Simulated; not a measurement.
# From PBE to G0W0: InS (GaSe type monolayer), part 2 of 2

Wanted: the fundamental gap of InS (GaSe type monolayer) with a many-body correction, and what it costs.

PBE, then G0W0 on it, plane waves, PAW. Known limits of the many-body steps: not at the basis limit; coarse mesh for a sheet; no spin-orbit coupling.

So far. Step 3 (Bands along the symmetry lines): The gap is indirect, with the least direct gap 0.09 eV higher.

### Step 4. One-shot GW

G0W0 replaces the xc potential by the self-energy, built once from these orbitals. Only a window of levels is corrected, while the sums run over the empty bands that the input names. This step takes PAW set soft_1 files.

This step: G0W0 on PBE, plane waves, PAW; PAW set soft_1.

input.yaml reads:

```yaml
crystal:
  lattice:
    - [3.8746900943, 0.0, 0.0]
    - [-1.9373450472, 3.3555800535, 0.0]
    - [0.0, 0.0, 33.6]
  atoms:
    - { symbol: In, position: [0.3333333333, 0.6666666667, 0.5416468838] }
    - { symbol: In, position: [0.3333333333, 0.6666666667, 0.4583531162] }
    - { symbol: S, position: [0.6666666667, 0.3333333333, 0.5771880824] }
    - { symbol: S, position: [0.6666666667, 0.3333333333, 0.4228119176] }
  periodic: [true, true, false]
kpoints:
  mp_grid: { grid: [6, 6, 1] }
hamiltonian:
  xc: pbe
  pseudopotentials: { kind: paw, paw: { folder: soft_1 } }
scf:
  occupations: { method: fixed }
  convergence: { dr2_threshold: 1.0e-10 }
gw:
  n_empty_bands: 350
  ecut_chi: 50.0
  qp_bands: [v2, c2]
  qp_kpoints: band_edges
  screening: { model: contour_deformation }
```

On the command line:

```bash
dft run input.yaml --threads 8 --pin off --max-ram 17510MiB --backend cpu --events-out ev --progress --plain --runs-dir out
```

Numbers of over 12 decimals in the logs are rounded to 6 here.

What it wrote:

```text
[...]
Crystal: 4 atoms, lattice volume = 436.862 Å³
Basis set: ecut = 420 eV, 8657 PW (Γ)
Bands: 23, of which v1, the nominal top of the filled ones, is band 19 counted from 1 (18 counted from 0)
Symmetry: 12 space group operations
[...]
k-points: 7 of 36 (time reversal used)
[...]
SCF iter   1: F=—  HF=-13002.889012 eV  |F-HF|=—  |Δ(HF+E_count)|=         —  Δρ=1.88e-2  dr2=3.30e0  ethr=3.10e-3  ⟨swp⟩=7.3  Hψ=909  notcnv=0  defer=14
[...]
SCF iter  11: F=-13002.066605 eV  HF=-13002.066605 eV  |F-HF|=2.73e-11  |Δ(HF+E_count)|=  3.82e-11  Δρ=4.05e-8  dr2=1.34e-11  ethr=1.00e-12  ⟨swp⟩=15.0  Hψ=1007  notcnv=0
SCF 1 converged in 11 iterations: F = -13002.066605 eV  dr2 = 1.34e-11
[...]
G₀W₀ screening: q 1/7
[... further progress lines ...]
SCF converged after 11 iterations
Free energy (F): -13002.066605 eV
[...]
Internal energy: -13002.066605 eV  (E = F + TS)
E sigma→0 (E₀):  -13002.066605 eV
Fermi energy:    -6.407389 eV
[...]
--- Band table (eV; the first three rows and the last of 7) ---
  k-point 0: bands = [... 15 lower, -7.1193, -7.0579, -7.0579, -6.4925, -4.5500, -3.1141, -0.7844, -0.7844]
  k-point 1: bands = [... 15 lower, -7.9812, -7.4052, -7.3133, -6.4074, -3.7010, -2.4524, -1.6391, -0.6908]
  k-point 2: bands = [... 15 lower, -8.1856, -7.9009, -7.7603, -6.6648, -3.6524, -3.4159, -1.6144, -1.1932]
  k-point 6: bands = [... 15 lower, -9.3508, -8.1883, -7.7791, -7.2946, -3.6757, -2.8666, -2.1400, -1.0937]
--- G₀W₀: contour deformation, 6 samples at zero and on the imaginary axis and 2 off it, 36 q-points, 350 empty bands' worth ---
  eigenvalues of the whole cell's RPA ε∞ on this k-mesh (on a slab, of 1 + 4πα/V) = 1.1962, 2.4046, 2.4046; static W/v taken at q = 0 is 0.584750
  gw.qp_kpoints: band_edges: 7 of 7 stored k-points solved, in 1 pass; an edge of the gap read off the rows below is read off those points alone
    ik  band        ε_KS         Σx   Σc(E_QP)       V_xc       Z   E_QP_lin       E_QP  E_QP is
     0    18     -7.0579   -18.7064     2.1872   -16.0689  0.7396    -7.5127    -7.5081  root
     0    19     -6.4925   -15.9735     1.6473   -13.7637  0.7465    -7.0621    -7.0550  root
     0    20     -4.5500    -9.8813    -2.8614   -13.5242  0.7801    -3.7585    -3.7685  root
     0    21     -3.1141    -7.9305    -3.4482   -12.1540  0.7851    -2.3277    -2.3387  root
     1    18     -7.3133   -18.5136     2.2551   -15.7751  0.7371    -7.8024    -7.7967  root
     1    19     -6.4074   -16.1734     1.6333   -13.9896  0.7486    -6.9644    -6.9578  root
     1    20     -3.7010   -10.5234    -3.0589   -14.4953  0.7694    -2.7713    -2.7881  root
     1    21     -2.4524    -7.4734    -3.5870   -11.8409  0.7766    -1.6574    -1.6718  root
     2    18     -7.7603   -18.2354     2.3917   -15.3099  0.7317    -8.3018    -8.2940  root
     2    19     -6.6648   -16.1299     1.6058   -13.9560  0.7503    -7.2400    -7.2328  root
     2    20     -3.6524    -7.2503    -3.1509   -11.0013  0.7846    -3.0453    -3.0523  root
     2    21     -3.4159   -10.1679    -3.2933   -14.4419  0.7709    -2.4143    -2.4352  root
     3    18     -7.9604   -18.1206     2.4540   -15.1135  0.7291    -8.5220    -8.5134  root
     3    19     -7.2194   -15.3165     1.5747   -13.0989  0.7513    -7.8722    -7.8623  root
     3    20     -3.9708    -8.0227    -2.9179   -11.5128  0.7808    -3.3925    -3.3985  root
     3    21     -3.6490    -9.7726    -3.2435   -13.9676  0.7772    -2.6793    -2.6975  root
     4    18     -7.9595   -17.9433     2.4032   -14.9818  0.7284    -8.5267    -8.5177  root
     4    19     -6.4903   -16.3143     1.6193   -14.1471  0.7499    -7.0446    -7.0382  root
     4    20     -3.1179   -10.8445    -3.3409   -15.2211  0.7617    -2.0563    -2.0821  root
     4    21     -2.8004    -7.6675    -3.3324   -11.6866  0.7743    -2.1025    -2.1137  root
     5    18     -7.9070   -17.5468     2.6982   -14.2541  0.7081    -8.5140    -8.5014  root
     5    19     -7.0079   -15.7297     1.5782   -13.5429  0.7522    -7.6250    -7.6165  root
     5    20     -3.5176    -7.9373    -3.0070   -11.5317  0.7769    -2.9233    -2.9302  root
     5    21     -3.1222   -10.3572    -3.3646   -14.7577  0.7683    -2.0617    -2.0864  root
     6    18     -7.7791   -17.6217     2.6920   -14.3444  0.7101    -8.3779    -8.3645  root
     6    19     -7.2946   -15.1387     1.4157   -13.0699  0.7601    -7.9570    -7.9476  root
     6    20     -3.6757    -7.2372    -2.9823   -10.7410  0.7814    -3.1490    -3.1543  root
     6    21     -2.8666   -10.4528    -3.4774   -15.0048  0.7663    -1.7634    -1.7920  root
```

Wall time 97 s (8 threads of Arm Neoverse V2, shared host); peak memory 6.2 GiB.

This step gave:

```yaml
bands_summed: 369
plane_waves_in_the_screening_matrix: 339
q_points_in_the_mesh: 36
g0w0_gap_on_the_mesh: 3.189 eV
k_of_the_valence_top: 0, 0.1667, 0
k_of_the_conduction_bottom: 0, 0, 0
starting_gap_on_the_mesh: 1.857 eV
z_at_the_valence_top: 0.7486
z_at_the_conduction_bottom: 0.7801
least_direct_g0w0_gap_on_the_computed_points: 3.286 eV
```

The gap on the mesh goes from 1.86 eV to 3.19 eV, a correction of +1.33 eV. Between the two edge states, bare exchange in place of the xc potential would open the gap by 5.83 eV, and correlation takes back 4.49 eV.

Limits: finite bands, cutoff and mesh; coarse mesh for a sheet; no spin-orbit coupling. v1 is the top filled band, c1 the lowest empty one. The levels before and after the correction (eV, zero at the valence-band top of each column):

```csv
,conduction bottom,valence top
Kohn-Sham,1.86,0.00
G0W0,3.19,0.00
```

```csv
,level,occupation,energy (eV)
Kohn-Sham,Γ v2,2,-0.650
Kohn-Sham,Γ v1,2,-0.085
Kohn-Sham,Γ c1,0,1.857
Kohn-Sham,Γ c2,0,3.293
Kohn-Sham,(0 0.167 0) v2,2,-0.906
Kohn-Sham,(0 0.167 0) v1,2,0.000
Kohn-Sham,(0 0.167 0) c1,0,2.706
Kohn-Sham,(0 0.167 0) c2,0,3.955
G0W0,Γ v2,2,-0.550
G0W0,Γ v1,2,-0.097
G0W0,Γ c1,0,3.189
G0W0,Γ c2,0,4.619
G0W0,(0 0.167 0) v2,2,-0.839
G0W0,(0 0.167 0) v1,2,0.000
G0W0,(0 0.167 0) c1,0,4.170
G0W0,(0 0.167 0) c2,0,5.286
```

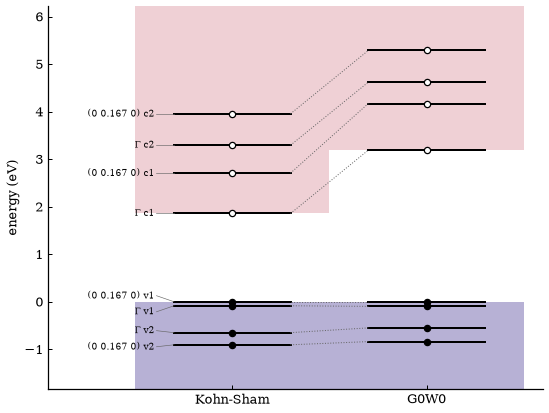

Levels before and after the correction. Shaded: valence and conduction bands. Filled marks are occupied levels, open marks empty ones.

The parts of the quasiparticle energy at the two band edges (eV; QP = start + Σx + Σc − Vxc):

```csv
run,edge,start,Σx,Σc,Vxc,Z,QP
G0W0,valence top,-6.41,-16.17,1.63,-13.99,0.75,-6.96
G0W0,conduction bottom,-4.55,-9.88,-2.86,-13.52,0.78,-3.77
```

### Step 5. What spin-orbit coupling does to the gap

Spin-orbit coupling can split or shift the edges; a non-collinear run measures by how much.

This step: DFT, PBE with spin-orbit coupling, plane waves, PAW; PAW set soft_1.

input.yaml reads:

```yaml
crystal:
  lattice:
    - [3.8746900943, 0.0, 0.0]
    - [-1.9373450472, 3.3555800535, 0.0]
    - [0.0, 0.0, 33.6]
  atoms:
    - { symbol: In, position: [0.3333333333, 0.6666666667, 0.5416468838] }
    - { symbol: In, position: [0.3333333333, 0.6666666667, 0.4583531162] }
    - { symbol: S, position: [0.6666666667, 0.3333333333, 0.5771880824] }
    - { symbol: S, position: [0.6666666667, 0.3333333333, 0.4228119176] }
  periodic: [true, true, false]
kpoints:
  mp_grid: { grid: [6, 6, 1] }
  band_path:
    path:
      - [0.0, 0.0, 0.0]
      - [0.5, 0.0, 0.0]
      - [0.3333333333, 0.3333333333, 0.0]
      - [0.1, 0.1, 0.0]
    npoints: 1
hamiltonian:
  xc: pbe
  pseudopotentials: { kind: paw_fr, paw: { folder: soft_1 } }
scf:
  occupations: { method: fixed }
  n_extra_bands: 10
magnetization:
  noncollinear: true
  spin_orbit: true
output:
  eigenvalues: true
  forces: true
  stress: true
```

What it wrote:

```text
[...]
non-collinear run that drives no moment, with spin-orbit: no starting moment large enough to seed its density (crystal.atoms[].spin), no starting occupations that ask for one, no magnetisation constraint and no magnetic field, so the semilocal B_xc is pinned to zero
Crystal: 4 atoms, lattice volume = 436.862 Å³
Basis set: ecut = 420 eV, 8657 PW (Γ), exchange–correlation on 54×54×450 points (8 copies of the dense FFT grid, shifted against one another)
Bands: 48, of which v1, the nominal top of the filled ones, is band 38 counted from 1 (37 counted from 0)
Symmetry: 12 space group operations + 12 with time reversal
[...]
k-points: 7 of 36 (time reversal used)
Projection manifold: j_resolved (fully-relativistic pseudo-atomic orbitals)
[...]
SCF iter   1: F=—  HF=-13006.723080 eV  |F-HF|=—  |Δ(HF+E_count)|=         —  Δρ=1.88e-2  dr2=3.26e0  dr2_m=0.00e0 (ungated)  ethr=3.10e-3  |M|=0.00e0 ∫|m|=0.00e0 μB  |m|>n=0.0e0 m-floor=0.0e0 τ_xc=0.0e0  β_m=0.30  ⟨swp⟩=7.9  Hψ=1928  notcnv=0  defer=42
[...]
spin=Noncollinear: Resta preconditioning applied to the charge; magnetization (m_x, m_y, m_z) channels mix plain (no charge-response kernel on spin).
SCF iter   2: F=—  HF=-13005.995207 eV  |F-HF|=—  |Δ(HF+E_count)|=   7.28e-1  Δρ=1.01e-2  dr2=4.97e-1  dr2_m=0.00e0 (ungated)  ethr=3.10e-3  |M|=0.00e0 ∫|m|=0.00e0 μB  |m|>n=0.0e0 m-floor=0.0e0 τ_xc=0.0e0  β_m=0.37  ⟨swp⟩=4.4  Hψ=651  notcnv=0  defer=42
[...]
SCF iter   9: F=-13005.914398 eV  HF=-13005.914398 eV  |F-HF|=7.57e-10  |Δ(HF+E_count)|=   8.42e-8  Δρ=1.15e-6  dr2=4.98e-9  dr2_m=0.00e0 (ungated)  ethr=2.63e-10  |M|=0.00e0 ∫|m|=0.00e0 μB  |m|>n=0.0e0 m-floor=0.0e0 τ_xc=0.0e0  ⟨swp⟩=27.1  Hψ=2892  notcnv=0
SCF 1 converged in 9 iterations: F = -13005.914398 eV  dr2 = 4.98e-9
[...]
SCF converged after 9 iterations
Magnetization: |M| = 0.0000 μB,  M = (+0.0000, +0.0000, +0.0000) μB
Absolute magnetization: 0.0000 μB (∫|m|)
  site 0: m = (+0.0000, +0.0000, +0.0000) μB, |m| = 0.0000 μB  (R = 1.05 Å)
  site 1: m = (+0.0000, +0.0000, +0.0000) μB, |m| = 0.0000 μB  (R = 1.05 Å)
  site 2: m = (+0.0000, +0.0000, +0.0000) μB, |m| = 0.0000 μB  (R = 1.05 Å)
  site 3: m = (+0.0000, +0.0000, +0.0000) μB, |m| = 0.0000 μB  (R = 1.05 Å)
Free energy (F): -13005.914398 eV
[...]
Internal energy: -13005.914398 eV  (E = F + TS)
E sigma→0 (E₀):  -13005.914398 eV
Fermi energy:    -6.404863 eV
[...]
--- Forces (eV/Å), atoms counted from 1 ---
  atom   1  In    -0.00000000     0.00000000     0.05619074
  atom   2  In    -0.00000000     0.00000000    -0.05619074
  atom   3  S      0.00000000    -0.00000000     0.06085757
  atom   4  S      0.00000000    -0.00000000    -0.06085757
  max |Σ_I F_I| component: 7.40e-17 eV/Å
--- 2D stress c σ (N/m, compression-positive) ---
        1.078582       0.000000       0.000000
        0.000000       1.078582       0.000000
        0.000000       0.000000       0.000000
  P = ½ c Tr σ = 1.0786 N/m
--- Band table (eV; the first three rows and the last of 7) ---
  k-point 0: bands = [... 34 lower, -7.0197, -7.0197, -6.4863, -6.4863, -4.5462, -4.5462, -3.1237, -3.1237, ... 6 higher]
  k-point 1: bands = [... 34 lower, -7.3140, -7.3140, -6.4049, -6.4049, -3.6967, -3.6967, -2.4646, -2.4646, ... 6 higher]
  k-point 2: bands = [... 34 lower, -7.7612, -7.7612, -6.6627, -6.6627, -3.6529, -3.6529, -3.4109, -3.4109, ... 6 higher]
  k-point 6: bands = [... 34 lower, -7.8019, -7.7608, -7.3022, -7.2829, -3.7105, -3.6323, -2.8767, -2.8465, ... 6 higher]
  ° read free of the cell's end (the report's vacuum.weakly_bound_levels)
```

Wall time 9.9 s (8 threads); peak memory 2.3 GiB; 71 s of CPU time.

This step gave:

```
gap                             : 1.854 eV
valence top at                  : k = (0.100, 0.100, 0.000)
conduction bottom at            : Γ
least direct gap                : 1.940 eV
cell height                     : 33.6 Å
thickness between outer atoms   : 5.187 Å
ionisation potential (top face) : 6.400 eV
electron affinity (top face)    : 4.546 eV
```

The gap is that of PBE.

With spin-orbit coupling the PBE gap goes from 1.854 eV to 1.854 eV, a change of −0.0001 eV, read at the same corners and edge points and on the mesh. Added to the G0W0 gap, 3.186 eV (3.189 eV on the mesh, less 0.003 eV for edges off it), it gives 3.186 eV.

### Step 6. Summary of results

```
PBE gap                    : 1.85 eV, indirect
G0W0 gap on the mesh       : 3.19 eV, from k = (0.000, 0.167, 0.000) to k = Γ
with the spin-orbit change : 3.19 eV
GW settings                : 6×6×1 mesh, 350 empty bands, screening to 50 eV, PAW set soft_1 files
known limits               : not at the basis limit; coarse mesh for a sheet
```

The correction moves the gap on the mesh from 1.86 eV to 3.19 eV (+1.33 eV): the valence edge shifts by −0.55 eV and the conduction edge by +0.78 eV on the run's own scale; in a sheet such absolute shifts are far from their band limit. Z is 0.75 and 0.78 at the edges, as usual for well-defined quasiparticles. The GW step took 97 s, about 30 times the 3.2 s of the PBE step. The run is at finite bands, cutoff and mesh; with a second rung (165 bands and 28 eV gave 3.20 eV, 369 bands and 50 eV 3.19 eV), a line in one over the bands estimates the limit at 3.18 eV on this mesh. The mesh in the plane is coarse for a sheet; gap and any exciton binding can still move on denser ones.

[Paths, hosts, dates, memory and timing lines, banners, echoed tables and standing remarks are left out of the program output.]

[Logs are printed without paths, hosts, clocks, repeated set-up lines and the standing remarks that a program may print on its own settings, such as how far it seeks lower states.]

[Runs of the session that timed out or met a known fault of the program may be left out.]

[Cells called generated may have been cut or substituted from an entry of the Crystallography Open Database or the Materials Project.]

[Hosts, paths, dates, database ids (printed as entryN), source tags and the programs' standing remarks are cut or masked in the printed files.]
